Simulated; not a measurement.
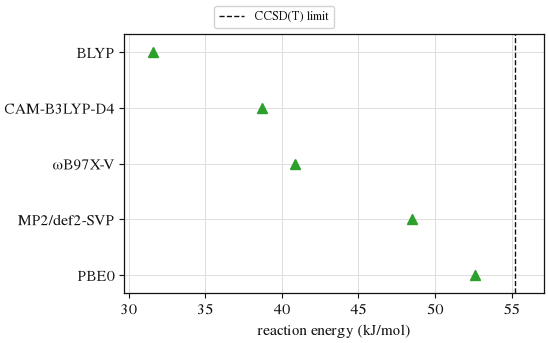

Electronic reaction energy of C₂H₅BrSn (C[CH2][Sn][Br]) [singlet] + HF (F) → C₂H₅FSn (C[CH2][Sn][F]) [singlet] + HBr (Br) (SMILES in brackets) at several levels (functionals in def2-TZVPP unless a basis is named), isolated molecules at PBE0-D4 triple-zeta geometries, minima by their frequencies, no zero-point or thermal terms. The line is frozen-core CCSD(T) at the basis limit (MP2 extrapolated from triple and quadruple zeta, plus CCSD(T) less MP2 in a smaller set). No dispersion term is added to BLYP and PBE0. The distance of MP2/def2-SVP to the limit includes basis error. Core potentials past Kr.

**What do zero-point energy and temperature add?**

Zero-point change −7.0 kJ/mol; at 298.15 K and 1 bar the CCSD(T) limit plus thermal terms gives an enthalpy of reaction of 47.2 and a free energy of 46.1 kJ/mol (harmonic PBE0-D4 modes, ideal gas).

**What range do the values span, the line included?**

From 31.6 kJ/mol (BLYP) to 55.2 kJ/mol (CCSD(T) limit).

Known limits of this run: no scalar relativity up to krypton; outer-core shells are correlated without core-valence functions, which makes the correlated values less sure; spin-orbit coupling is left out, and with Sn it can shift these values; one conformer of each flexible molecule.
